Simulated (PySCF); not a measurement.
## Run report: C5H7FNP, excited-state calculation

- system: C5H7FNP, SMILES CCn1cpc(F)c1
- method: TDDFT wB97X-D/def2-SVPD, vertical, gas phase, core orbitals frozen in the response (PySCF 2.14.0)

The geometry comes from this level: PBE0-D3(BJ)/def2-SVP. It belongs to a series of runs on one base structure; here: NMe2 replaced by F.

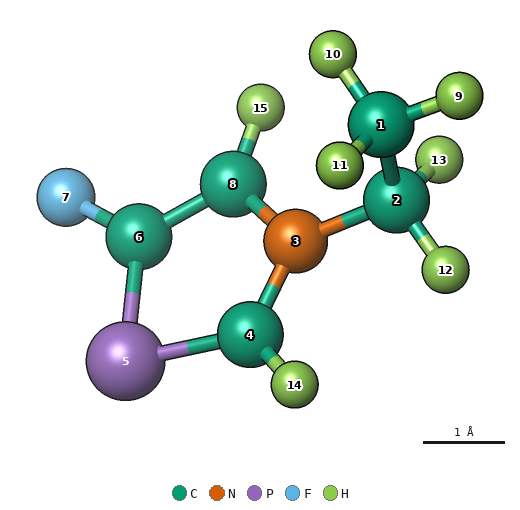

Fig. 1: The structure (ball-and-stick view, seen at a tilt; atoms are numbered from 1 in the order of the input). Bond lengths as drawn: C–C 1.37 to 1.52 Å, C–F 1.33 Å, C–H 1.09 to 1.10 Å, C–N 1.35 to 1.45 Å and C–P 1.73 to 1.78 Å.

The input:
```
{"job": {"kind": "uv", "xc": "wB97X-D", "basis": "def2-SVPD", "ip": true, "dynamic": true}, "charge": 0, "multiplicity": 1}
C     -1.961277    -0.257457     0.426981
C     -0.973192    -0.332594    -0.723661
N      0.357789     0.122010    -0.357781
C      0.785296     1.397575    -0.517993
P      2.367133     1.716600     0.104026
C      2.401389     0.011170     0.605310
F      3.429863    -0.567670     1.218257
C      1.262150    -0.680857     0.283773
H     -2.952683    -0.607725     0.103189
H     -1.635068    -0.883734     1.270392
H     -2.061441     0.776114     0.790040
H     -1.309253     0.286011    -1.568763
H     -0.887369    -1.363425    -1.100334
H      0.119019     2.105015    -1.014302
H      1.040641    -1.730563     0.472119
```

The first line tells a small driver script what to run in PySCF; the rest is the geometry in Å.

Launched with:
```bash
OMP_NUM_THREADS=1 python <driver script> task.json out
```

Log:
```
coarse grid: 13544 points
cycle   1  E = -690.0660964893  dE =  1.445e+00  |g| = 4.748e-01  |ddm| = 6.273e+00
cycle   2  E = -690.0725888243  dE = -6.492e-03  |g| = 5.130e-01  |ddm| = 1.283e+00
cycle   3  E = -690.1213890382  dE = -4.880e-02  |g| = 6.475e-02  |ddm| = 7.346e-01
cycle   4  E = -690.1221862929  dE = -7.973e-04  |g| = 2.884e-02  |ddm| = 1.368e-01
cycle   5  E = -690.1223776528  dE = -1.914e-04  |g| = 9.587e-03  |ddm| = 7.039e-02
cycle   6  E = -690.1224008033  dE = -2.315e-05  |g| = 2.941e-03  |ddm| = 2.665e-02
cycle   7  E = -690.1224031801  dE = -2.377e-06  |g| = 6.189e-04  |ddm| = 7.563e-03
final grid: 128168 points
cycle   8  E = -690.2111864761  dE = -1.373e-04  |g| = 7.472e-03  |ddm| = 1.766e-01
cycle   9  E = -690.2111885891  dE = -2.113e-06  |g| = 7.917e-03  |ddm| = 2.636e-02
cycle  10  E = -690.2111994480  dE = -1.086e-05  |g| = 7.652e-04  |ddm| = 8.073e-03
cycle  11  E = -690.2111996418  dE = -1.937e-07  |g| = 6.498e-04  |ddm| = 3.104e-03
cycle  12  E = -690.2111997697  dE = -1.279e-07  |g| = 1.166e-04  |ddm| = 1.804e-03
cycle  13  E = -690.2111997790  dE = -9.315e-09  |g| = 7.642e-05  |ddm| = 4.293e-04
cycle  14  E = -690.2111997820  dE = -3.062e-09  |g| = 2.219e-05  |ddm| = 2.721e-04
cycle  15  E = -690.2111997823  dE = -3.092e-10  |g| = 7.757e-06  |ddm| = 8.637e-05
```

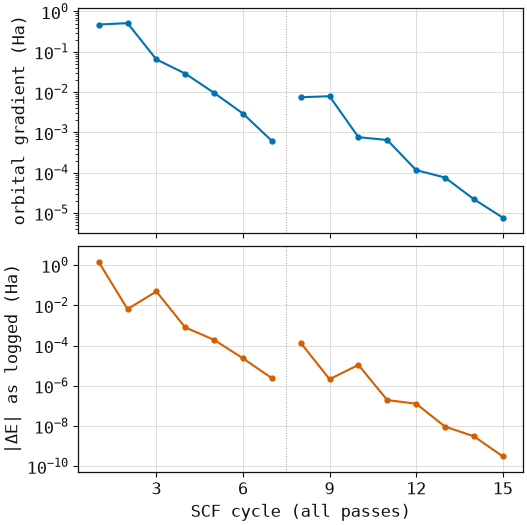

Fig. 2: Convergence of the self-consistent field: orbital gradient and size of the energy change against the SCF cycle. The dotted line marks the change from a coarse to the final integration grid. The first 7 cycles use a coarse grid, the final grid takes over at cycle 8, and the field converges after 15 cycles in all.

```
converged SCF energy = -690.2111997823

Static polarisability (au): isotropic 90.217, principal 65.953 90.284 114.412

Singlet excitations
state   eV       nm        f      main configurations
  1   5.5219    224.5   0.08878   H->L 0.69, H-1->L 0.21
  2   5.5598    223.0   0.08254   H-1->L 0.62, H->L 0.21, H->L+2 0.10
  3   6.0867    203.7   0.00215   H->L+3 0.52, H->L+1 0.26
  4   6.3903    194.0   0.00665   H-2->L 0.87
  5   6.5064    190.6   0.14525   H->L+2 0.62, H-1->L 0.11
  6   6.6132    187.5   0.01977   H-1->L+1 0.33, H-1->L+3 0.27, H->L+1 0.14
  7   6.7611    183.4   0.01687   H-1->L+3 0.27, H->L+1 0.23, H->L+3 0.15
  8   6.9450    178.5   0.10738   H-1->L+1 0.36, H-1->L+3 0.27, H-1->L+5 0.08
  9   7.0179    176.7   0.25361   H-1->L+2 0.64, H-1->L+5 0.08
 10   7.1338    173.8   0.00340   H->L+7 0.25, H->L+5 0.21, H->L+6 0.21

Triplet excitations (Tamm-Dancoff, eV): 3.6692 4.5072 4.9504 5.4761
Vertical ionisation energy (delta-SCF) = 8.4429 eV
```

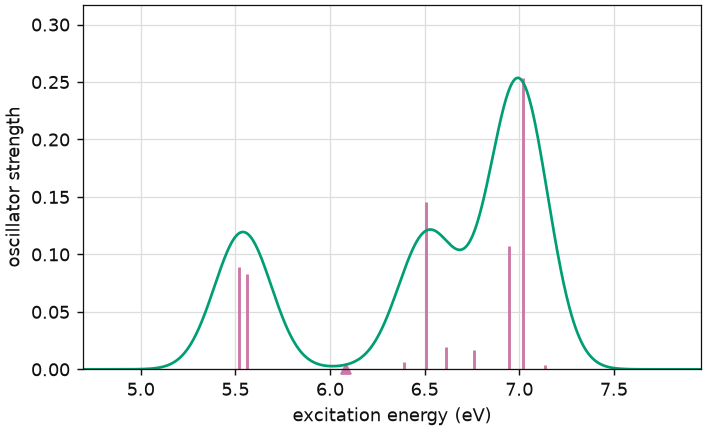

Fig. 3: Computed excitations as sticks (degenerate states added up, dark ones marked on the axis), with a Gaussian envelope of 0.35 eV full width at half maximum, scaled to the tallest. Of the 10 states the lowest lies at 5.52 eV (f = 0.089); the strongest line is at 7.02 eV, or 177 nm (f = 0.254).

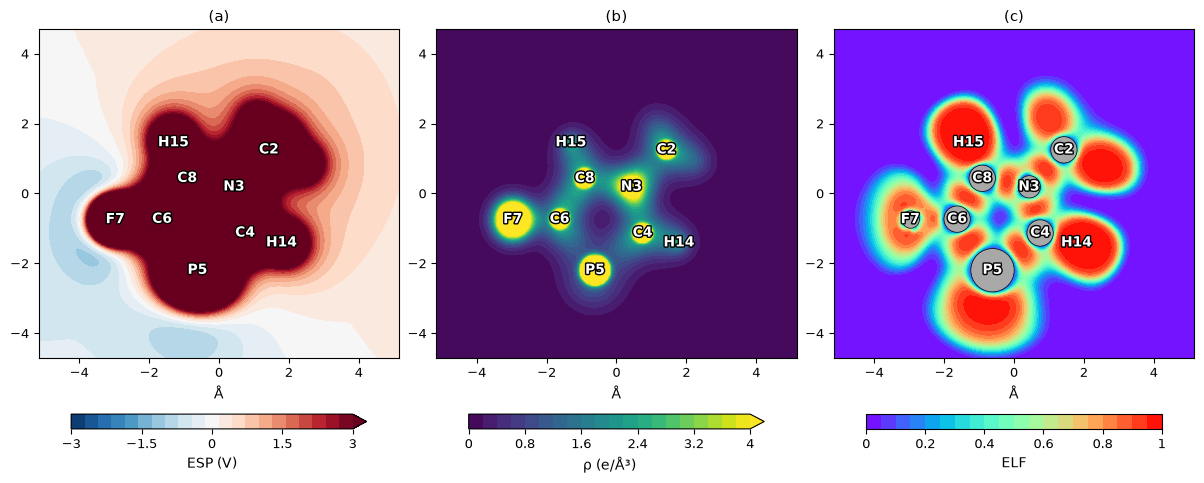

Fig. 4: (a) molecular electrostatic potential; (b) electron density; (c) ELF on the plane of atoms N3, C4 and P5. Grey discs, where drawn, cover atomic cores. The section cuts through C, N, P, F and H sites. C–C (1.37 Å): ρ at the midpoint is about 2.2 e/Å³; the ELF peaks at about 0.95 between the atoms, which marks a shared electron pair.

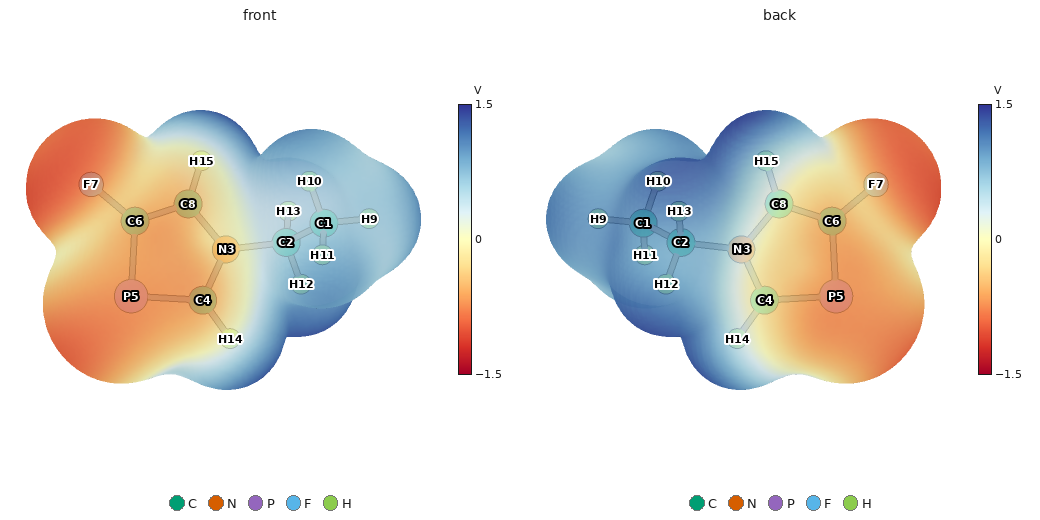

Fig. 5: The molecular electrostatic potential painted on the density surface at 0.002 e/bohr³, seen face on and from behind; red is negative and blue positive.

Summary:

```json
{"quantity": "outcome", "value": "converged"}
{"quantity": "total energy", "value": "−690.211200 hartree"}
{"quantity": "HOMO", "value": "−8.27 eV"}
{"quantity": "LUMO", "value": "1.29 eV"}
{"quantity": "dipole moment", "value": "4.93 D"}
{"quantity": "mean polarisability", "value": "90.22 a.u."}
{"quantity": "vertical ionisation energy", "value": "8.44 eV"}
{"quantity": "lowest singlet excitation", "value": "5.52 eV"}
{"quantity": "hardware", "value": "1 CPU thread, shared host"}
{"quantity": "wall time", "value": "5.3 min"}
{"quantity": "peak memory", "value": "0.96 GiB"}
```

Hardware: one thread of Arm Neoverse N1. The machine was shared with other jobs.
